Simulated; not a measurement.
C3H12BNSi: several calculations on one system

## 1. Relaxation

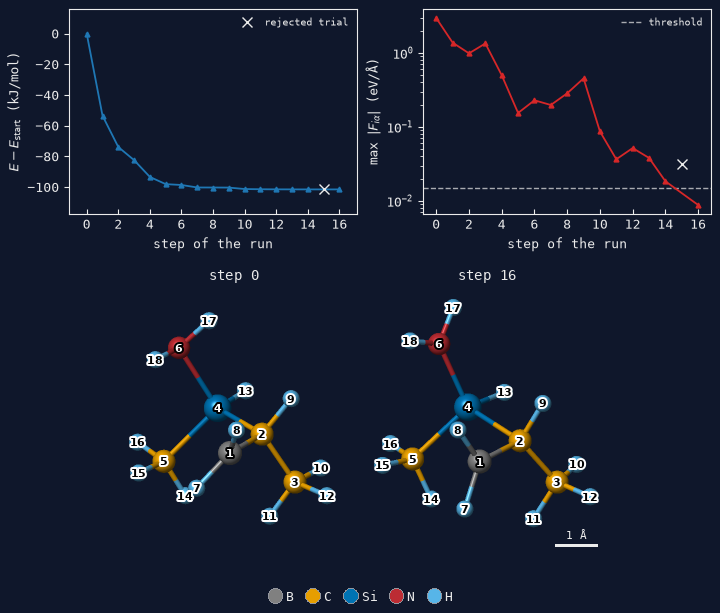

First and last geometry of a relaxation of C3H12BNSi, with the history of the run. A ball-and-stick model, seen from a free direction.

The run was meant to prepare an end point of a later path (torsion) calculation, from a guessed geometry; whether the relaxed structure still is that end point isn't judged here.

Computed with an electronic-structure code, RKS PBE/6-31G.

Input file:
```yaml
crystal:
  periodic: [false, false, false]
  atoms:
    - { symbol: B, position_ang: [-0.0819, -1.8907, 0.3556] }
    - { symbol: C, position_ang: [0.7021, -0.5145, 0.5956] }
    - { symbol: C, position_ang: [1.9331, -0.4863, -0.2824] }
    - { symbol: Si, position_ang: [-0.2934, 1.007, 0.2562] }
    - { symbol: C, position_ang: [-0.9709, 1.0105, -1.5266] }
    - { symbol: "N", position_ang: [-1.7718, 1.0247, 1.369] }
    - { symbol: H, position_ang: [-0.5175, -2.0947, -0.7301] }
    - { symbol: H, position_ang: [-0.29, -2.5796, 1.2271] }
    - { symbol: H, position_ang: [1.0092, -0.4667, 1.7076] }
    - { symbol: H, position_ang: [2.5463, 0.442, -0.0502] }
    - { symbol: H, position_ang: [1.7006, -0.5297, -1.3285] }
    - { symbol: H, position_ang: [2.6365, -1.3457, -0.0043] }
    - { symbol: H, position_ang: [0.3859, 2.2318, 0.481] }
    - { symbol: H, position_ang: [-0.1313, 1.0477, -2.1824] }
    - { symbol: H, position_ang: [-1.5863, 0.0986, -1.7014] }
    - { symbol: H, position_ang: [-1.5856, 1.9574, -1.6551] }
    - { symbol: H, position_ang: [-1.3813, 0.9319, 2.3372] }
    - { symbol: H, position_ang: [-2.341, 0.1677, 1.1835] }
basis:
  gaussian: { orbitals: "6-31G" }
hamiltonian:
  xc: pbe
relax:
  f_tol: 0.015
  max_steps: 40
```

Run as
```bash
dft run input.yaml --threads 1 --pin off --max-ram 2048MiB --backend cpu --events-out ev --progress --plain --runs-dir out
```

Question: What do the curves and the structures tell?

Answer: It converged. The energy falls by 101.5 kJ/mol in 15 accepted moves (16 points after the start). The largest force component goes from 3 to 0.0088 eV/Å. The line search rejected the trial step at point 15 of the run, counted from 0. The largest move after the best rigid fit is that of H8, 0.83 Å. Largest moves by element: H 0.83 Å, B 0.25 Å, C 0.25 Å, N 0.22 Å, Si 0.20 Å. Among the contacts that change: C2–Si4 1.850 → 2.006 Å, Si4–H13 1.418 → 1.519 Å, B1–H8 1.130 → 1.212 Å, Si4–N6 1.850 → 1.772 Å. Bond angles that change, for instance: Si4–N6–H17 104.9° → 121.7°, Si4–N6–H18 108.7° → 123.5°, B1–C2–Si4 114.6° → 100.3°. Among other motions, groups turn about B1–C2 by about 35°. The run took roughly 4 core-minutes on a shared host.

```
step  E − E(0), kJ/mol  largest force component, eV/Å      note
   0              0.00                         2.9668          
   1            -53.44                         1.3823          
   2            -73.84                         0.9898          
   3            -82.39                         1.3472          
   4            -93.33                         0.5010          
   5            -98.02                         0.1547          
   6            -98.58                         0.2295          
   7           -100.19                         0.1982          
   8           -100.22                         0.2855          
   9           -100.26                         0.4544          
  10           -101.21                         0.0869          
  11           -101.35                         0.0366          
  12           -101.41                         0.0519          
  13           -101.44                         0.0381          
  14           -101.45                         0.0184          
  15           -101.45                         0.0314  rejected
  16           -101.45                         0.0088
```

## 2. Relaxation

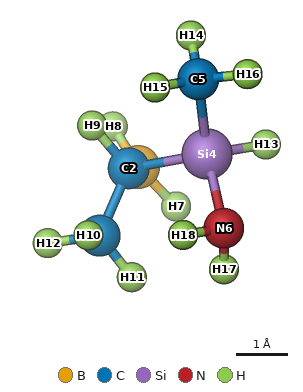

This is the input geometry for a relaxation of C₃H₁₂BNSi. Style: ball-and-stick. Shown from a free direction.

The run was meant to prepare an end point of a later path (torsion) calculation, from a guessed geometry; whether the relaxed structure still is that end point isn't judged here.

Theory: RKS PBE/6-31G.

The input:
```yaml
crystal:
  periodic: [false, false, false]
  atoms:
    - { symbol: B, position_ang: [-0.0819, -1.8907, 0.3556] }
    - { symbol: C, position_ang: [0.7021, -0.5145, 0.5956] }
    - { symbol: C, position_ang: [1.9331, -0.4863, -0.2824] }
    - { symbol: Si, position_ang: [-0.2934, 1.007, 0.2562] }
    - { symbol: C, position_ang: [-0.36364, 2.14633, 1.78407] }
    - { symbol: "N", position_ang: [0.53262, 1.98638, -1.07902] }
    - { symbol: H, position_ang: [-0.5175, -2.0947, -0.7301] }
    - { symbol: H, position_ang: [-0.29, -2.5796, 1.2271] }
    - { symbol: H, position_ang: [1.0092, -0.4667, 1.7076] }
    - { symbol: H, position_ang: [2.5463, 0.442, -0.0502] }
    - { symbol: H, position_ang: [1.7006, -0.5297, -1.3285] }
    - { symbol: H, position_ang: [2.6365, -1.3457, -0.0043] }
    - { symbol: H, position_ang: [-1.61926, 0.77038, -0.18903] }
    - { symbol: H, position_ang: [-0.87929, 1.61402, 2.55031] }
    - { symbol: H, position_ang: [0.66815, 2.42182, 2.10083] }
    - { symbol: H, position_ang: [-0.96889, 3.06397, 1.49665] }
    - { symbol: H, position_ang: [0.64176, 1.31554, -1.87687] }
    - { symbol: H, position_ang: [1.49426, 2.24359, -0.75972] }
basis:
  gaussian: { orbitals: "6-31G" }
hamiltonian:
  xc: pbe
relax:
  f_tol: 0.015
  max_steps: 40
```

Command:
```bash
dft run input.yaml --threads 1 --pin off --max-ram 2048MiB --backend cpu --events-out ev --progress --plain --runs-dir out
```

Where does the relaxation end?

After 15 accepted moves (18 points after the start) the energy has fallen by 108.3 kJ/mol. Largest force component: 2.6 eV/Å at the start, 0.0063 eV/Å at the end. The line search rejected the trial steps at points 9, 12, 16 of the run, counted from 0. The largest move after the best rigid fit is that of H8, 1.08 Å. By element the largest moves are H 1.08 Å, C 0.34 Å, B 0.31 Å, N 0.13 Å, Si 0.10 Å. Among the contacts that change: B1–Si4 2.907 → 2.594 Å, C2–Si4 1.850 → 2.014 Å, Si4–H13 1.418 → 1.522 Å, B1–H8 1.130 → 1.211 Å. Among the angles between lasting bonds that change: B1–C2–Si4 114.6° → 92.9°, Si4–N6–H17 104.9° → 121.6°, Si4–N6–H18 108.7° → 123.6°. Among other motions, groups turn about B1–C2 by about 30°. The run took of the order of 4 core-minutes on a shared host.

History of the run:

```json
{"step": "0", "E − E(0), kJ/mol": "0.00", "largest force component, eV/Å": "2.6208", "note": ""}
{"step": "1", "E − E(0), kJ/mol": "-56.68", "largest force component, eV/Å": "1.3699", "note": ""}
{"step": "2", "E − E(0), kJ/mol": "-75.71", "largest force component, eV/Å": "0.9251", "note": ""}
{"step": "3", "E − E(0), kJ/mol": "-90.40", "largest force component, eV/Å": "0.3762", "note": ""}
{"step": "4", "E − E(0), kJ/mol": "-97.56", "largest force component, eV/Å": "0.2497", "note": ""}
{"step": "5", "E − E(0), kJ/mol": "-101.81", "largest force component, eV/Å": "0.3402", "note": ""}
{"step": "6", "E − E(0), kJ/mol": "-104.55", "largest force component, eV/Å": "0.5290", "note": ""}
{"step": "7", "E − E(0), kJ/mol": "-106.10", "largest force component, eV/Å": "0.4897", "note": ""}
{"step": "8", "E − E(0), kJ/mol": "-107.25", "largest force component, eV/Å": "0.1524", "note": ""}
{"step": "9", "E − E(0), kJ/mol": "-107.22", "largest force component, eV/Å": "0.2720", "note": "rejected"}
{"step": "10", "E − E(0), kJ/mol": "-107.80", "largest force component, eV/Å": "0.2664", "note": ""}
{"step": "11", "E − E(0), kJ/mol": "-108.12", "largest force component, eV/Å": "0.0591", "note": ""}
{"step": "12", "E − E(0), kJ/mol": "-107.91", "largest force component, eV/Å": "0.4238", "note": "rejected"}
{"step": "13", "E − E(0), kJ/mol": "-108.24", "largest force component, eV/Å": "0.0434", "note": ""}
{"step": "14", "E − E(0), kJ/mol": "-108.28", "largest force component, eV/Å": "0.0402", "note": ""}
{"step": "15", "E − E(0), kJ/mol": "-108.30", "largest force component, eV/Å": "0.0610", "note": ""}
{"step": "16", "E − E(0), kJ/mol": "-108.30", "largest force component, eV/Å": "0.0406", "note": "rejected"}
{"step": "17", "E − E(0), kJ/mol": "-108.33", "largest force component, eV/Å": "0.0297", "note": ""}
{"step": "18", "E − E(0), kJ/mol": "-108.34", "largest force component, eV/Å": "0.0063", "note": ""}
```

The structure at the end:

```xyz
18

B    -0.1824   -1.6010    0.4047
C     0.9524   -0.5993    0.6690
C     2.2287   -0.6352   -0.1926
Si   -0.2031    0.9854    0.2106
C    -0.4172    1.9993    1.8236
N     0.4900    1.8816   -1.1520
H    -0.3031   -2.1281   -0.6780
H    -1.0360   -1.8029    1.2393
H     1.1755   -0.4340    1.7402
H     2.8488    0.2753   -0.0891
H     1.9815   -0.7551   -1.2607
H     2.8597   -1.4926    0.1044
H    -1.5742    0.5647   -0.2980
H    -0.8567    1.3634    2.6112
H     0.5564    2.3745    2.1814
H    -1.0828    2.8598    1.6466
H    -0.0493    2.0766   -1.9894
H     1.4624    2.1708   -1.1974
```

The end point in the same view:

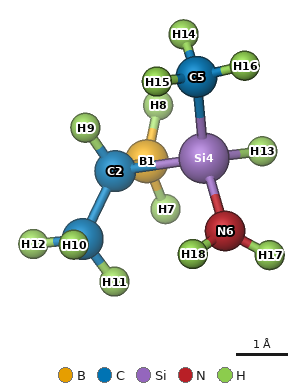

## 3. Path

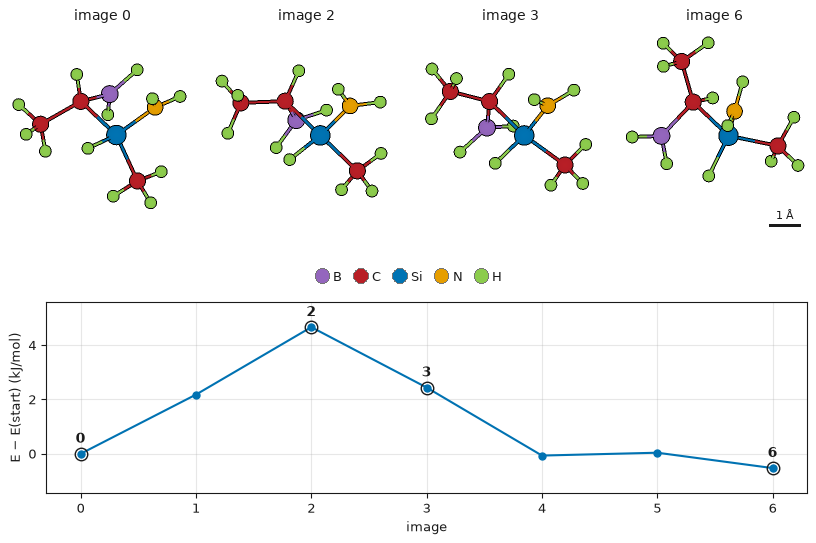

A search for the minimum-energy path of C3H12BNSi by the nudged elastic band. Images are numbered from 0 (start) to 6 (end). Style: ball-and-stick. Shown at a tilt.

These are results of an electronic-structure code, RKS PBE/6-31G, not measurements. Set-up: 5 movable images; climbing image; force threshold 0.05 eV/Å; iteration limit 13; starting path by image-dependent pair potential.

Q: What happens along the path, and what is the barrier?

A: The motion is a rotation about the C–Si bond by about 165°. No bond forms or breaks between the ends. Among the angles between lasting bonds that change up to the highest image: C–Si–N 112.0° → 106.1°, C–Si–C 110.9° → 115.3°. The highest point, image 2, lies 4.67 kJ/mol above the start and 5.19 kJ/mol above the end; the end is at −0.53 kJ/mol relative to the start. The band converged in 11 iterations, with a climbing image at the top.

The run took of the order of 11 core-minutes on a shared host.
